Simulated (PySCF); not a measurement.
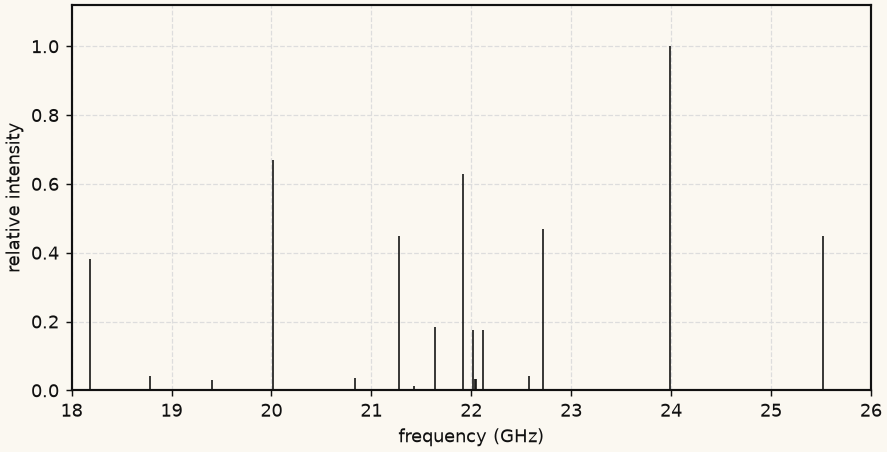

CH₃FO₂Si, SMILES O=CO[SiH2]F. Simulated rotational absorption lines between 18 and 26 GHz at 2 K: rigid rotor with the equilibrium constants and dipole of one optimised conformer (PBE0-D3(BJ)/def2-SVP, PySCF), commonest isotopes; no centrifugal distortion, hyperfine structure, internal rotation or nuclear-spin weights; lines within 1 MHz of each other are summed.

Question: What are the rotational constants, and what kind of rotor is it?

Answer: Rotational constants A, B, C = 13.84, 2.347, 2.058 GHz; Ray's κ = −0.95, a near-prolate asymmetric top.

Question: Assign the strongest lines, as J(Ka,Kc).

Answer:
```csv
GHz,upper,lower,type,relative intensity
23.99,"3(1,3)","2(0,2)",b,1.00
20.02,"2(1,2)","1(0,1)",b,0.67
21.92,"5(0,5)","4(0,4)",a,0.63
22.72,"5(1,4)","4(1,3)",a,0.47
25.52,"6(1,6)","5(1,5)",a,0.45
21.28,"5(1,5)","4(1,4)",a,0.45
18.19,"4(1,3)","3(1,2)",a,0.38
21.64,"7(0,7)","6(1,6)",b,0.18
```

Note: coarse grid, loose stop and no frequency check, small forces are noise and the end may be a saddle.

Time and hardware: the PBE0-D3(BJ)/def2-SVP geometry optimisation behind this (8 atoms in its input) took 24 s of wall time on one thread of Arm Neoverse V1, with a peak memory of 0.38 GiB. The host was shared with other jobs.
